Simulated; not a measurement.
# Band structure of 1T-PbI₂ monolayer in an electric field

1T-PbI₂ monolayer; a = 4.439 Å in the plane. Computed with PBEsol (a plane-wave cutoff of 420 eV and 12 × 12 × 1 k-points). The field stands at right angles to the layer. Each panel has its zero at its own valence-band top.

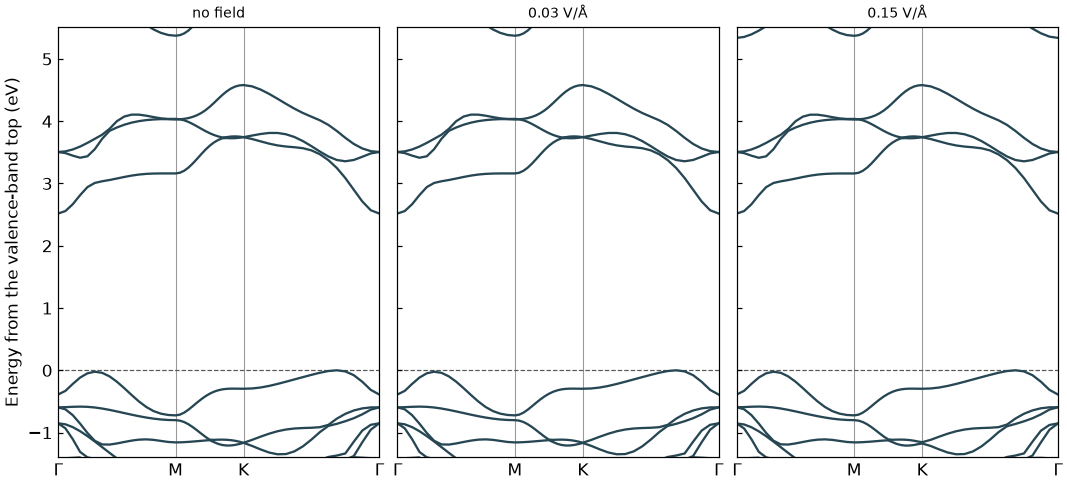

| field | gap on the path (eV) | smallest vertical gap (eV) | valence top | conduction bottom |
| --- | --- | --- | --- | --- |
| no field | 2.52 | 2.88 | between Γ and K (about 31 % of the way from Γ) | Γ |
| 0.03 V/Å | 2.52 | 2.88 | between Γ and K (about 31 % of the way from Γ) | Γ |
| 0.15 V/Å | 2.52 | 2.88 | between Γ and K (about 31 % of the way from Γ) | Γ |

The gap on this path changes by less than 0.01 eV. PBEsol as a rule gives too small a gap, so the measured one is probably larger. Spin–orbit coupling is left out.

Wall times of the underlying runs (PBEsol-D3(BJ), PbI2, 3 atoms, k-mesh 12×12×1, cutoff 420 eV), all on 4 threads of Arm Neoverse V1, shared host:

| run | runs | wall time |
| --- | --- | --- |
| SCF, bands and DOS | 1 | 16 s |
| SCF and bands | 2 | 13 s each |
